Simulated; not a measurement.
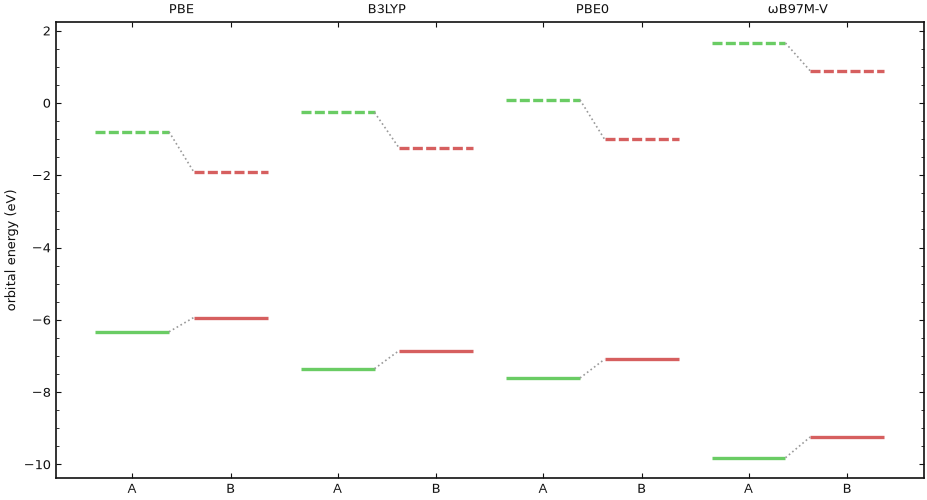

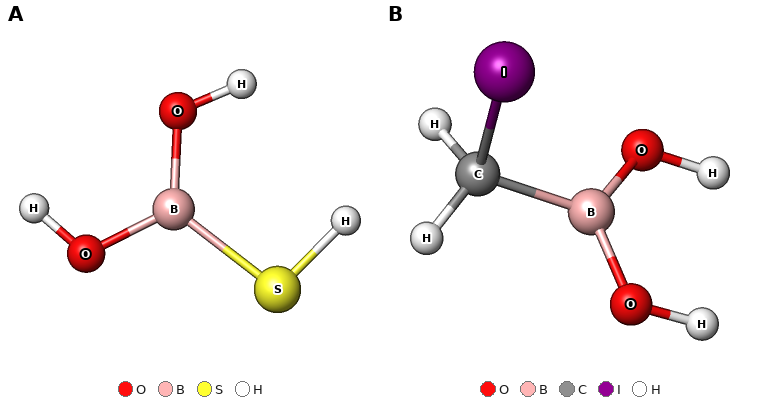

One change: A, BH₃SO₂ (SMILES OB(O)S), becomes B, CH₄BIO₂ (SMILES OB(O)CI). SH on B is replaced by CH₂I (bound through C). HOMO (solid) and LUMO (dashed) computed in def2-TZVPP at PBE0-D4/def2-TZVP geometries, both minima by their frequencies, gas phase. Empty levels above zero depend strongly on the basis.

What does the change do to HOMO and LUMO?

Answer. PBE: the HOMO rises by 0.39 eV, the LUMO falls by 1.10 eV, and the separation goes from 5.53 to 4.03 eV. B3LYP: the HOMO rises by 0.50 eV, the LUMO falls by 0.99 eV, and the separation goes from 7.09 to 5.60 eV. PBE0: the HOMO rises by 0.52 eV, the LUMO falls by 1.09 eV, and the separation goes from 7.70 to 6.08 eV. ωB97M-V: the HOMO rises by 0.57 eV, the LUMO falls by 0.77 eV, and the separation goes from 11.47 to 10.13 eV.

Do the functionals agree on the effect?

Answer. They agree on the direction for both levels; the HOMO shift lies between 0.39 and 0.57 eV and the LUMO shift between −1.10 and −0.77 eV, while the separations themselves differ by up to 6.1 eV between functionals.

Known limits of this run: core potentials past krypton; spin-orbit coupling is left out, and with I it can shift these values; one conformer of each flexible molecule.
